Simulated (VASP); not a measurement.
# Band-edge properties of GeMo, part 2 of 3

Aim: the gap of GeMo, the masses at its band edges and their response to strain. The cell is generated by rule, not measured, and may not be a known phase.

VASP 6.6.1, plane waves and PAW; the level of theory is named at each step.

So far. Step 3 (Bands on a dense mesh): Of the bands kept, 2 cross the Fermi level on this path.

The structure was built from a prototype and need not be the compound's stable phase.

## (4) Bands with spin-orbit coupling

This step: PBE, spin-orbit coupling; plane waves and PAW (Mo_sv, Ge_d); invented cell (VASP 6.6.1).

Spin-orbit coupling can split and shift the band edges, more so for heavy elements, so the bands are solved again with spinors.

File INCAR:

```
SYSTEM = GeMo
PREC = Accurate
ENCUT = 410
EDIFF = 1E-06
NELM = 100
ISMEAR = 0
SIGMA = 0.02
LREAL = .FALSE.
ALGO = Normal
GGA = PE
LNONCOLLINEAR = .TRUE.
MAGMOM = 0 0 0 0 0 0
NBANDS = 40
GGA_COMPAT = .FALSE.
LASPH = .TRUE.
LSORBIT = .TRUE.
LMAXMIX = 4
LORBIT = 11
LWAVE = .FALSE.
LCHARG = .FALSE.
KPAR = 4
ISIF = 2
```

File POSCAR:

```
GeMo
1.0
    0.0000000000      2.7500000000      2.7500000000
    2.7500000000      0.0000000000      2.7500000000
    2.7500000000      2.7500000000      0.0000000000
Mo Ge
1 1
Direct
    0.0000000000      0.0000000000      0.0000000000
    0.5000000000      0.5000000000      0.5000000000
```

File KPOINTS:

```
Automatic mesh
0
Gamma
8 8 8
0 0 0
```

File KPOINTS_OPT:

```
Line mode
16
Line-mode
Reciprocal
  0.00000000   0.00000000   0.00000000 GAMMA
  0.50000000   0.00000000   0.50000000 X

  0.50000000   0.00000000   0.50000000 X
  0.50000000   0.25000000   0.75000000 W

  0.50000000   0.25000000   0.75000000 W
  0.37500000   0.37500000   0.75000000 K

  0.37500000   0.37500000   0.75000000 K
  0.00000000   0.00000000   0.00000000 GAMMA

  0.00000000   0.00000000   0.00000000 GAMMA
  0.50000000   0.50000000   0.50000000 L

  0.50000000   0.50000000   0.50000000 L
  0.62500000   0.25000000   0.62500000 U

  0.62500000   0.25000000   0.62500000 U
  0.50000000   0.25000000   0.75000000 W

  0.50000000   0.25000000   0.75000000 W
  0.50000000   0.50000000   0.50000000 L

  0.50000000   0.50000000   0.50000000 L
  0.37500000   0.37500000   0.75000000 K

  0.62500000   0.25000000   0.62500000 U
  0.50000000   0.00000000   0.50000000 X
```

Potentials, in the order of the species: Mo_sv and Ge_d (PBE family, release 64).

Command:

```
$ mpirun -np 4 vasp_ncl
```

What it wrote:

```text
[... set-up lines as in an earlier step ...]
 entering main loop
       N       E                     dE             d eps       ncg     rms          rms(c)
DAV:   1     0.284540002313E+03    0.28454E+03   -0.12432E+04  3136   0.277E+03
DAV:   2     0.222564091086E+02   -0.26228E+03   -0.25140E+03  2416   0.759E+02
DAV:   3    -0.134798334742E+02   -0.35736E+02   -0.34678E+02  2688   0.162E+02
DAV:   4    -0.151579272366E+02   -0.16781E+01   -0.16720E+01  2664   0.395E+01
DAV:   5    -0.151920857932E+02   -0.34159E-01   -0.34133E-01  2696   0.636E+00    0.955E+00
DAV:   6    -0.142672727882E+02    0.92481E+00   -0.54289E+00  2616   0.156E+01    0.285E+00
DAV:   7    -0.140760407431E+02    0.19123E+00   -0.71060E-01  2768   0.790E+00    0.133E+00
DAV:   8    -0.140709323812E+02    0.51084E-02   -0.43647E-02  2936   0.203E+00    0.521E-01
DAV:   9    -0.140709686414E+02   -0.36260E-04   -0.18338E-03  2648   0.379E-01    0.195E-01
DAV:  10    -0.140708792025E+02    0.89439E-04   -0.25290E-04  3120   0.230E-01    0.890E-02
DAV:  11    -0.140708853115E+02   -0.61090E-05   -0.20194E-04  2944   0.217E-01    0.260E-02
DAV:  12    -0.140708866672E+02   -0.13556E-05   -0.10693E-05  2640   0.417E-02    0.567E-03
DAV:  13    -0.140708863359E+02    0.33130E-06   -0.78221E-07  1832   0.776E-03
   1 F= -.14070886E+02 E0= -.14069985E+02  d E =-.180234E-02  mag=    -0.0000     0.0000    -0.0000
 Start KPOINTS_OPT (optional k-point list driver)
k-point batch [1-29\160]
       N       E                     dE             ncg
DAV:   1    -0.357935389335E+04   -0.21826E+05     3232
DAV:   2    -0.109197276846E+05   -0.73404E+04     2504
DAV:   3    -0.118535202794E+05   -0.93379E+03     2688
DAV:   4    -0.118968147662E+05   -0.43294E+02     2512
DAV:   5    -0.118977080624E+05   -0.89330E+00     2712
DAV:   6    -0.118977316401E+05   -0.23578E-01     2568
DAV:   7    -0.118977325644E+05   -0.92429E-03     2880
DAV:   8    -0.118977326017E+05   -0.37324E-04     2376
DAV:   9    -0.118977326035E+05   -0.17772E-05     1872
DAV:  10    -0.118977326036E+05   -0.13737E-06     1328
[...]
k-point batch [146-160\160]
       N       E                     dE             ncg
DAV:   1     0.988876366373E+04   -0.15345E+05     1648
DAV:   2     0.610062934774E+04   -0.37881E+04     1328
DAV:   3     0.561620816329E+04   -0.48442E+03     1368
DAV:   4     0.559381642375E+04   -0.22392E+02     1304
DAV:   5     0.559334864899E+04   -0.46777E+00     1368
DAV:   6     0.559333632156E+04   -0.12327E-01     1352
DAV:   7     0.559333582234E+04   -0.49921E-03     1448
DAV:   8     0.559333580279E+04   -0.19551E-04     1272
DAV:   9     0.559333580184E+04   -0.94860E-06     1024
```

Wall time 73 s (4 MPI ranks of AMD EPYC 9R14 (Zen 4), shared host); peak memory 1.1 GiB; 4.8 min of CPU time.

From OUTCAR (step 4):

```text
The static configuration has the point symmetry O_h .

 Found     29 irreducible k-points:

   k-points           NKPTS =     29   k-points in BZ     NKDIM =     29   number of bands    NBANDS=     40

   NELECT =      28.0000    total number of electrons

 E-fermi :   7.1029

 k-point     1 :       0.0000    0.0000    0.0000
  band No.  band energies     occupation
    ...
     26       6.0533      1.00000
     27       6.3601      1.00000
     28       6.3601      1.00000
     29       6.3601      1.00000
     30       6.3601      1.00000
     31       9.0730      0.00000
     32       9.0730      0.00000
     33       9.4313      0.00000
     34       9.4313      0.00000
     35       9.4313      0.00000
    ...

 k-point     2 :       0.1250    0.0000    0.0000
  band No.  band energies     occupation
    ...
     26       5.8117      1.00000
     27       6.1969      1.00000
     28       6.1969      1.00000
     29       6.2567      1.00000
     30       6.2567      1.00000
     31       8.5831      0.00000
     32       8.5831      0.00000
     33       9.9361      0.00000
     34       9.9361      0.00000
     35      10.1194      0.00000
    ...

  Total       -5.3081846     -5.3081846     -5.3081846      0.0000000      0.0000000     -0.0000000
  in kB     -204.4694930   -204.4694930   -204.4694930      0.0000000      0.0000000     -0.0000000
  external PRESSURE =    -204.4694930 kB  Pullay stress =       0.0000000 kB

 POSITION                                       TOTAL-FORCE (eV/Angst)
 -----------------------------------------------------------------------------------
      0.00000      0.00000      0.00000         0.000000      0.000000      0.000000
      2.75000      2.75000      2.75000         0.000000     -0.000000     -0.000000
 -----------------------------------------------------------------------------------
    total drift:                                0.000000      0.000000      0.000000

  FREE ENERGIE OF THE ION-ELECTRON SYSTEM (eV)
  ---------------------------------------------------
  free  energy   TOTEN  =       -14.0708863359 eV

  energy  without entropy=      -14.0690839971  energy(sigma->0) =      -14.06998517

 Spin-Orbit-Coupling matrix elements
 Ion:    1  E_soc:     -0.2053339
 Ion:    2  E_soc:     -0.0207817

 total charge
# of ion       s       p       d       tot
------------------------------------------
    1        2.198   6.073   3.865  12.137
    2        1.131   1.164  10.025  12.321
--------------------------------------------------
tot          3.330   7.237  13.891  24.457

 magnetization (x)
# of ion       s       p       d       tot
------------------------------------------
    1        0.000   0.000   0.000   0.000
    2        0.000  -0.000   0.000  -0.000
--------------------------------------------------
tot          0.000  -0.000   0.000   0.000

 magnetization (y)
# of ion       s       p       d       tot
------------------------------------------
    1        0.000   0.000  -0.000  -0.000
    2       -0.000  -0.000  -0.000  -0.000
--------------------------------------------------
tot          0.000  -0.000  -0.000  -0.000

 magnetization (z)
# of ion       s       p       d       tot
------------------------------------------
    1        0.000   0.000  -0.000  -0.000
    2       -0.000   0.000   0.000   0.000
--------------------------------------------------
tot          0.000   0.000  -0.000   0.000

[... 7 parts as in an earlier step ...]

[... 5 further parts left out ...]
```

LASPH is switched on together with spin-orbit coupling, so the change from the scalar run holds both.

This step gave:

```yaml
bands: 40
irreducible_k_points: 29
free_energy_toten: -14.07 eV
energy_at_zero_smearing: -14.07 eV
fermi_energy: 7.103 eV
pressure: -20.45 GPa
```

The spin moment in the PAW sphere vanishes on all atoms.

On-site spin-orbit energy by atom:

```
atom  on-site spin-orbit energy (eV)
 Mo1                          -0.205
 Ge2                          -0.021
```

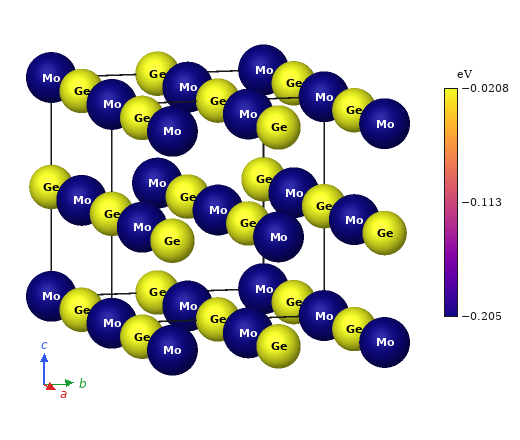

Atoms coloured by on-site spin-orbit energy. 2×1×1 conventional cells are drawn. Some periodic images of atoms are drawn too.

The electronic bands at the labelled points (eV, zero at the Fermi level; # counts the bands kept):

```
    point     #7     #8     #9    #10    #11    #12   #13   #14
        Γ  -1.05  -1.05  -0.74  -0.74  -0.74  -0.74  1.97  1.97
        X  -0.21  -0.21  -0.17  -0.17   0.02   0.02  0.50  0.50
        W  -2.80  -2.80   0.53   0.53   0.67   0.67  0.75  0.75
        K  -1.98  -1.98  -0.35  -0.35   0.31   0.31  1.04  1.04
        Γ  -1.05  -1.05  -0.74  -0.74  -0.74  -0.74  1.97  1.97
        L  -2.80  -2.80   0.14   0.14   0.17   0.17  0.99  0.99
        U  -1.98  -1.98  -0.35  -0.35   0.31   0.31  1.04  1.04
        W  -2.80  -2.80   0.53   0.53   0.67   0.67  0.75  0.75
        L  -2.80  -2.80   0.14   0.14   0.17   0.17  0.99  0.99
        K  -1.98  -1.98  -0.35  -0.35   0.31   0.31  1.04  1.04
jump to U  -1.98  -1.98  -0.35  -0.35   0.31   0.31  1.04  1.04
        X  -0.21  -0.21  -0.17  -0.17   0.02   0.02  0.50  0.50
```

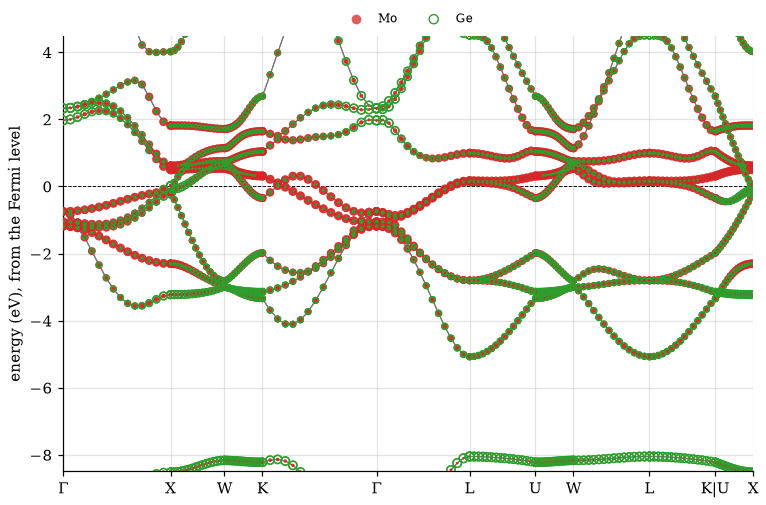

Electronic bands along the path; dots are coloured as in the legend, and their area grows with the weight.

## (5) Orbitals for bands with HSE06, ENCUT 410

This step: PBE; plane waves and PAW (Mo_sv, Ge_d); invented cell (VASP 6.6.1).

The hybrid starts from PBE orbitals, which saves many expensive cycles.

File INCAR:

```
SYSTEM = GeMo
PREC = Accurate
ENCUT = 410
EDIFF = 1E-05
NELM = 100
ISMEAR = 0
SIGMA = 0.02
LREAL = .FALSE.
ALGO = Normal
GGA = PE
NBANDS = 20
LORBIT = 11
LWAVE = .TRUE.
LCHARG = .FALSE.
KPAR = 4
```

POSCAR is that of step 4.

File KPOINTS:

```
Automatic mesh
0
Gamma
4 4 4
0 0 0
```

Command:

```
$ mpirun -np 4 vasp_std
```

What it wrote:

```text
[... set-up lines as in an earlier step ...]
 entering main loop
       N       E                     dE             d eps       ncg     rms          rms(c)
DAV:   1     0.216406837023E+03    0.21641E+03   -0.13034E+04   352   0.271E+03
DAV:   2     0.411711950033E+01   -0.21229E+03   -0.20645E+03   336   0.572E+02
DAV:   3    -0.146906733064E+02   -0.18808E+02   -0.18320E+02   368   0.119E+02
DAV:   4    -0.151623601602E+02   -0.47169E+00   -0.47076E+00   348   0.196E+01
DAV:   5    -0.151698113728E+02   -0.74512E-02   -0.74501E-02   368   0.280E+00    0.932E+00
DAV:   6    -0.142164727542E+02    0.95334E+00   -0.69347E+00   356   0.154E+01    0.278E+00
DAV:   7    -0.140131251861E+02    0.20335E+00   -0.90481E-01   396   0.774E+00    0.122E+00
DAV:   8    -0.140080563005E+02    0.50689E-02   -0.51144E-02   352   0.236E+00    0.320E-01
DAV:   9    -0.140076114809E+02    0.44482E-03   -0.30985E-03   408   0.593E-01    0.116E-01
DAV:  10    -0.140075673945E+02    0.44086E-04   -0.96933E-04   404   0.374E-01    0.494E-02
DAV:  11    -0.140075412027E+02    0.26192E-04   -0.16077E-04   400   0.110E-01    0.155E-02
DAV:  12    -0.140075409262E+02    0.27643E-06   -0.68551E-06   196   0.294E-02
   1 F= -.14007541E+02 E0= -.14007294E+02  d E =-.494460E-03
 writing wavefunctions
```

It took 2.2 s on 4 MPI ranks; peak memory 0.49 GiB; 6.5 s of CPU time.

Parts of OUTCAR (step 5):

```text
   k-points           NKPTS =      8   k-points in BZ     NKDIM =      8   number of bands    NBANDS=     20

   NELECT =      28.0000    total number of electrons

 E-fermi :   6.9546

 k-point     1 :       0.0000    0.0000    0.0000
  band No.  band energies     occupation
    ...
     11       5.9979      2.00000
     12       5.9979      2.00000
     13       5.9979      2.00000
     14       6.3613      2.00000
     15       6.3613      2.00000
     16       9.2959      0.00000
     17       9.2959      0.00000
     18       9.2959      0.00000
     19      13.1707      0.00000
     20      15.6562      0.00000

  Total       -5.3950010     -5.3950010     -5.3950010      0.0000000      0.0000000     -0.0000000
  in kB     -207.8136319   -207.8136319   -207.8136319      0.0000000      0.0000000     -0.0000000
  external PRESSURE =    -207.8136319 kB  Pullay stress =       0.0000000 kB

 POSITION                                       TOTAL-FORCE (eV/Angst)
 -----------------------------------------------------------------------------------
      0.00000      0.00000      0.00000        -0.000000      0.000000     -0.000000
      2.75000      2.75000      2.75000         0.000000     -0.000000      0.000000
 -----------------------------------------------------------------------------------
    total drift:                                0.000000      0.000000      0.000000

  FREE ENERGIE OF THE ION-ELECTRON SYSTEM (eV)
  ---------------------------------------------------
  free  energy   TOTEN  =       -14.0075409262 eV

  energy  without entropy=      -14.0070464659  energy(sigma->0) =      -14.00729370

[... 6 parts as in an earlier step ...]

[... 10 further parts left out ...]
```

Numbers from this step:

| Property | Result |
| --- | --- |
| SCF cycles | 12 |
| bands | 20 |
| irreducible k-points | 8 |
| free energy (TOTEN) | -14.01 eV |
| energy at zero smearing | -14.01 eV |
| Fermi energy | 6.955 eV |
| pressure | -20.78 GPa |

The run ends at a pressure of -20.78 GPa.

## (6) Bands with HSE06, ENCUT 410

This step: HSE06; plane waves and PAW (Mo_sv, Ge_d); invented cell (VASP 6.6.1).

A quarter of screened exact exchange corrects much of the semilocal gap error; its cost forces a coarser mesh.

File INCAR:

```
SYSTEM = GeMo
PREC = Accurate
ENCUT = 410
EDIFF = 1E-06
NELM = 100
ISMEAR = 0
SIGMA = 0.02
LREAL = .FALSE.
ALGO = Normal
LHFCALC = .TRUE.
AEXX = 0.25
GGA = PE
HFSCREEN = 0.2
LASPH = .TRUE.
NBANDS = 20
PRECFOCK = Fast
LORBIT = 11
LWAVE = .FALSE.
LCHARG = .FALSE.
KPAR = 4
ISIF = 2
```

POSCAR is that of step 5.

KPOINTS is that of step 5.

KPOINTS_OPT: that of step 4 with these lines changed.

```diff
@@ -1,3 +1,3 @@
 Line mode
-16
+8
 Line-mode
```

The run starts from files that an earlier step left in the folder.

Command:

```
$ mpirun -np 4 vasp_std
```

What it wrote:

```text
[banner, memory and clock lines left out]
running    4 mpi-ranks, on    1 nodes
[...]
LDA part: xc-table for (Slater+PW92), standard interpolation
 found WAVECAR, reading the header
 POSCAR, INCAR and KPOINTS ok, starting setup
[...]
reading WAVECAR
 the WAVECAR file was read successfully
 initial charge from wavefunction
 entering main loop
       N       E                     dE             d eps       ncg     rms          rms(c)
DAV:   1    -0.163881952968E+02   -0.16388E+02   -0.76618E-01   404   0.116E+01    0.157E+00
DAV:   2    -0.163445967104E+02    0.43599E-01   -0.30060E-01   384   0.495E+00    0.878E-01
DAV:   3    -0.163576499857E+02   -0.13053E-01   -0.20606E-02   364   0.149E+00    0.474E-01
DAV:   4    -0.163560466834E+02    0.16033E-02   -0.23154E-02   328   0.837E-01    0.329E-01
[...]
DAV:   9    -0.163564263163E+02    0.32609E-05   -0.61234E-06   364   0.300E-02    0.192E-02
DAV:  10    -0.163564250309E+02    0.12854E-05   -0.26572E-06   276   0.140E-02    0.108E-02
DAV:  11    -0.163564248234E+02    0.20743E-06   -0.19591E-07   192   0.499E-03
   1 F= -.16356425E+02 E0= -.16355745E+02  d E =-.135867E-02
 Start KPOINTS_OPT (optional k-point list driver)
k-point batch [1-8\80]
       N       E                     dE             ncg
DAV:   1    -0.156859719082E+04   -0.52838E+04      368
DAV:   2    -0.361702687612E+04   -0.20484E+04      336
DAV:   3    -0.380288047718E+04   -0.18585E+03      344
DAV:   4    -0.381063490365E+04   -0.77544E+01      356
DAV:   5    -0.381076418482E+04   -0.12928E+00      352
DAV:   6    -0.381076710793E+04   -0.29231E-02      364
DAV:   7    -0.381076720020E+04   -0.92270E-04      360
DAV:   8    -0.381076720328E+04   -0.30804E-05      312
DAV:   9    -0.381076720341E+04   -0.13185E-06      212
k-point batch [9-16\80]
|                     _     ____    _    _    _____     _                     |
|                    | |   |  _ \  | |  | |  / ____|   | |                    |
|                    | |   | |_) | | |  | | | |  __    | |                    |
|                    |_|   |  _ <  | |  | | | | |_ |   |_|                    |
|                     _    | |_) | | |__| | | |__| |    _                     |
|                    (_)   |____/   \____/   \_____|   (_)                    |
|                                                                             |
|                                                                             |
|     internal error in CHECK_GEN_LAYOUT: G-vectors changed at ik:13 old:     |
|     776 new: 773                                                            |
|                                                                             |
|     If you are not a developer, you should not encounter this problem.      |
|     Please submit a bug report.                                             |
|                                                                             |

|                     _     ____    _    _    _____     _                     |
|                    | |   |  _ \  | |  | |  / ____|   | |                    |
|                    | |   | |_) | | |  | | | |  __    | |                    |
|                    |_|   |  _ <  | |  | | | | |_ |   |_|                    |
|                     _    | |_) | | |__| | | |__| |    _                     |
|                    (_)   |____/   \____/   \_____|   (_)                    |
|                                                                             |
|                                                                             |
|     internal error in CHECK_GEN_LAYOUT: G-vectors changed at ik:13 old:     |
|     776 new: 773                                                            |
|                                                                             |
|     If you are not a developer, you should not encounter this problem.      |
|     Please submit a bug report.                                             |
|                                                                             |

|                     _     ____    _    _    _____     _                     |
|                    | |   |  _ \  | |  | |  / ____|   | |                    |
|                    | |   | |_) | | |  | | | |  __    | |                    |
|                    |_|   |  _ <  | |  | | | | |_ |   |_|                    |
|                     _    | |_) | | |__| | | |__| |    _                     |
|                    (_)   |____/   \____/   \_____|   (_)                    |
|                                                                             |
|                                                                             |
|     internal error in CHECK_GEN_LAYOUT: G-vectors changed at ik:13 old:     |
|     776 new: 773                                                            |
|                                                                             |
|     If you are not a developer, you should not encounter this problem.      |
|     Please submit a bug report.                                             |
|                                                                             |

|                     _     ____    _    _    _____     _                     |
|                    | |   |  _ \  | |  | |  / ____|   | |                    |
|                    | |   | |_) | | |  | | | |  __    | |                    |
|                    |_|   |  _ <  | |  | | | | |_ |   |_|                    |
|                     _    | |_) | | |__| | | |__| |    _                     |
|                    (_)   |____/   \____/   \_____|   (_)                    |
|                                                                             |
|                                                                             |
|     internal error in CHECK_GEN_LAYOUT: G-vectors changed at ik:13 old:     |
|     776 new: 773                                                            |
|                                                                             |
|     If you are not a developer, you should not encounter this problem.      |
|     Please submit a bug report.                                             |
|                                                                             |

1
1
1
1
```

Wall time 86 s (4 MPI ranks).

The run ended with an error.

VASP's message: “internal error in CHECK_GEN_LAYOUT: G-vectors changed at ik:13 old: 776 new: 773”. No number of this run is used.

[end of part 2 of 3]

[Lines on the potential files, build, host, timing and source positions are cut from VASP's logs without a mark.]

[Logs are printed without paths, hosts, clocks, repeated set-up lines and the standing remarks that a program may print on its own settings, such as how far it seeks lower states.]

[Hosts, paths, dates, database ids (printed as entryN), source tags and the programs' standing remarks are cut or masked in the printed files.]

[In band tables of VASP the shares of atoms and orbitals are scaled to a sum of 1 inside the atoms' spheres.]
